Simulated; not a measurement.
# doublet GeHSCl2F+: levels of theory compared

We compute a comparison of 3 runs (UHF/3-21G, UB3LYP/cc-pVDZ, USVWN5/cc-pVDZ) of doublet GeHSCl2F+. 

The results are computed with an electronic-structure code.

72 further runs of the same task are left out: 72 set aside as unsound or not needed. Runs told in other sessions of the task aren't counted.

## (1) The molecule

The species is GeHSCl2F+ (6 atoms), meant as a doublet with charge +1. As SMILES of the parent species, `[F][Ge]([SH])([Cl])[Cl]`. The shape is that of a PBE0-D4/def2-TZVP optimisation. This is one conformer, not always the lowest. That shape belongs to the parent species and isn't relaxed for this state.

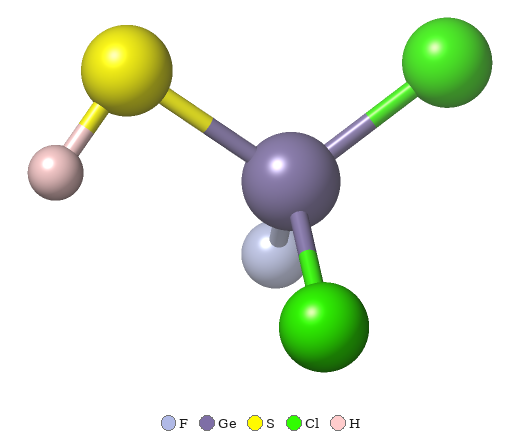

The structure, seen from a chosen angle (fluorine light blue, germanium purple, sulfur yellow, chlorine green, hydrogen pink).

## (2) The energy at UHF/3-21G (run 1)

The input, input.yaml:

```yaml
crystal:
  periodic: [false, false, false]
  atoms:
    - {symbol: F, position_ang: [1.026900, -1.407000, -0.691200]}
    - {symbol: Ge, position_ang: [-0.148100, -0.195600, -0.359900]}
    - {symbol: S, position_ang: [-0.244400, 0.240000, 1.774800]}
    - {symbol: Cl, position_ang: [-2.016500, -0.953000, -0.997700]}
    - {symbol: Cl, position_ang: [0.438900, 1.465300, -1.540500]}
    - {symbol: H, position_ang: [0.985300, 0.786300, 1.768500]}
basis:
  gaussian:
    orbitals: 3-21G-spherical.json
total_charge: 1
magnetization:
  spin_polarized: true
  initial_magnetization: 1
hamiltonian:
  xc: hf
accuracy: high
output: {orbitals: {seedname: orbitals}}
```

The basis set 3-21G is read from a file made from the Basis Set Exchange's data (not shown).

Launch:

```console
dft run input.yaml --threads 1 --pin off --max-ram 2610MiB --events-out events.jsonl --progress --plain --runs-dir runs
```

The log of the run:

```text
Warning: RAYON_NUM_THREADS=1 ignored (pool sized by the plan → 1); use --threads N
Functional definition: HF
  name "HF"
  exchange = exact_x
  correlation = 0
1477 factors; integrals over basis functions are off by at most 7.1e-9 eV
mean field evaluation 1: about -94547.5525 eV, gradient 3.2e1 eV
mean field evaluation 2: about -94547.5716 eV, gradient 3.2e1 eV
mean field evaluation 4: about -94552.6094 eV, gradient 2.0e0 eV
mean field evaluation 8: about -94552.6734 eV, gradient 1.4e-1 eV
mean field evaluation 16: about -94550.8626 eV, gradient 2.8e0 eV
mean field evaluation 32: about -94551.2648 eV, gradient 3.2e-1 eV
mean field evaluation 64: about -94550.9127 eV, gradient 1.9e0 eV
mean field -94552.67468172 eV, -3474.7467044484 hartree, gradient 6.6e-8 eV, S^2 0.756032; 0 other end points of the search recorded, 0 dependent functions left out
reference -94552.67468172 eV, -3474.7467044484 hartree; 46, 45 occupied and 26, 27 virtual orbitals, 1477 factors
Total energy: -94552.67468172 eV, -3474.7467044484 hartree
```

It took 7.2 s on 1 thread of Arm Neoverse V2, shared host; peak memory 0.33 GiB.

## (3) The energy at UB3LYP/cc-pVDZ (run 2)

The input, run.yaml:

```yaml
crystal:
  periodic: [false, false, false]
  atoms:
    - {symbol: F, position_ang: [1.026900, -1.407000, -0.691200]}
    - {symbol: Ge, position_ang: [-0.148100, -0.195600, -0.359900]}
    - {symbol: S, position_ang: [-0.244400, 0.240000, 1.774800]}
    - {symbol: Cl, position_ang: [-2.016500, -0.953000, -0.997700]}
    - {symbol: Cl, position_ang: [0.438900, 1.465300, -1.540500]}
    - {symbol: H, position_ang: [0.985300, 0.786300, 1.768500]}
basis:
  gaussian: {orbitals: cc-pVDZ}
accuracy: high
hamiltonian: {xc: {name: B3LYP}}
output: {orbitals: {seedname: orbitals}}
magnetization: {spin_polarized: true, initial_magnetization: 1}
total_charge: 1
```

Launch:

```console
dft run run.yaml --threads 1 --pin off --max-ram 2610MiB --events-out events.jsonl --progress --plain --runs-dir runs
```

The log of the run:

```text
Warning: RAYON_NUM_THREADS=1 ignored (pool sized by the plan → 1); use --threads N
Functional definition: B3LYP
  name "B3LYP"
  parameter a0 = 0.2
  parameter ax = 0.72
  parameter ac = 0.81
  exchange = (1 - a0 - ax)*slater_x + ax*b88_x + a0*exact_x
  correlation = (1 - ac)*vwn_rpa_c + ac*lyp_c
2231 factors; integrals over basis functions are off by at most 4.4e-9 eV
mean field evaluation 1: about -95120.3049 eV, gradient 4.2e1 eV
mean field evaluation 2: about -95052.8395 eV, gradient 1.3e2 eV
mean field evaluation 4: about -95125.0363 eV, gradient 1.8e1 eV
mean field evaluation 8: about -95127.1495 eV, gradient 8.8e-1 eV
mean field evaluation 16: about -95127.2823 eV, gradient 2.6e-2 eV
mean field evaluation 32: about -95127.2824 eV, gradient 9.9e-5 eV
mean field evaluation 64: about -95126.1999 eV, gradient 5.8e0 eV
mean field -95127.28244895 eV, -3495.8631504111 hartree, gradient 7.0e-8 eV, S^2 0.754165; 9 other end points of the search recorded, 0 dependent functions left out
reference -95127.28248841 eV, -3495.8631518612 hartree; 46, 45 occupied and 54, 55 virtual orbitals, 2231 factors
Total energy: -95127.28248841 eV, -3495.8631518612 hartree
```

It took 80 s on 1 thread of Arm Neoverse V2, shared host; peak memory 0.8 GiB.

## (4) A single-point energy at USVWN5/cc-pVDZ (run 3)

The input, job.yaml:

```yaml
crystal:
  periodic: [false, false, false]
  atoms:
    - {symbol: F, position_ang: [1.026900, -1.407000, -0.691200]}
    - {symbol: Ge, position_ang: [-0.148100, -0.195600, -0.359900]}
    - {symbol: S, position_ang: [-0.244400, 0.240000, 1.774800]}
    - {symbol: Cl, position_ang: [-2.016500, -0.953000, -0.997700]}
    - {symbol: Cl, position_ang: [0.438900, 1.465300, -1.540500]}
    - {symbol: H, position_ang: [0.985300, 0.786300, 1.768500]}
basis:
  gaussian:
    orbitals: cc-pVDZ
total_charge: 1
magnetization:
  spin_polarized: true
  initial_magnetization: 1
hamiltonian:
  xc: {name: SVWN5}
accuracy: high
output:
  orbitals: {seedname: orbitals}
```

Launch:

```console
dft run job.yaml --threads 1 --pin off --max-ram 2610MiB --events-out events.jsonl --progress --plain --runs-dir runs
```

The log of the run:

```text
Warning: RAYON_NUM_THREADS=1 ignored (pool sized by the plan → 1); use --threads N
Functional definition: SVWN5
  name "SVWN5"
  exchange = slater_x
  correlation = vwn5_c
2231 factors; integrals over basis functions are off by at most 4.4e-9 eV
mean field evaluation 1: about -94897.0657 eV, gradient 4.3e1 eV
mean field evaluation 2: about -94669.1123 eV, gradient 1.7e2 eV
mean field evaluation 4: about -94897.2928 eV, gradient 3.2e1 eV
mean field evaluation 8: about -94903.1389 eV, gradient 1.2e1 eV
mean field evaluation 16: about -94904.5461 eV, gradient 2.4e-1 eV
mean field evaluation 32: about -94903.7582 eV, gradient 8.6e0 eV
mean field evaluation 64: about -94904.1016 eV, gradient 2.0e0 eV
mean field -94904.54684158 eV, -3487.6777678158 hartree, gradient 2.9e-8 eV, S^2 0.751223; 8 other end points of the search recorded, 0 dependent functions left out
reference -94904.54684452 eV, -3487.6777679238 hartree; 46, 45 occupied and 54, 55 virtual orbitals, 2231 factors
Total energy: -94904.54684452 eV, -3487.6777679238 hartree
```

Run time: 28 s. Hardware: 1 thread of Arm Neoverse V2, shared host; peak memory 0.36 GiB.

## (5) Overview of the runs

| run | level | energy (Eh) | HOMO energy (eV) | LUMO energy (eV) | ⟨S²⟩ | wall time |
| --- | --- | --- | --- | --- | --- | --- |
| 1 | UHF/3-21G | -3474.746704 | -18.03 | -9.36 | 0.756 | 7.2 s |
| 2 | UB3LYP/cc-pVDZ | -3495.863152 | -14.19 | -13.01 | 0.754 | 80 s |
| 3 | USVWN5/cc-pVDZ | -3487.677768 | -13.54 | -13.45 | 0.751 | 28 s |

## (6) What came out

| quantity | value |
| --- | --- |
| run 3: total energy | -3487.67777 Eh |
| run 3: HOMO energy (highest over α and β) | -13.54 eV |
| run 3: LUMO energy (lowest over α and β) | -13.45 eV |
| run 3: ⟨S²⟩ | 0.751 |

**Reading.** Totals of different functionals can't be ranked against each other. All runs together took 1.9 min, the longest 80 s.
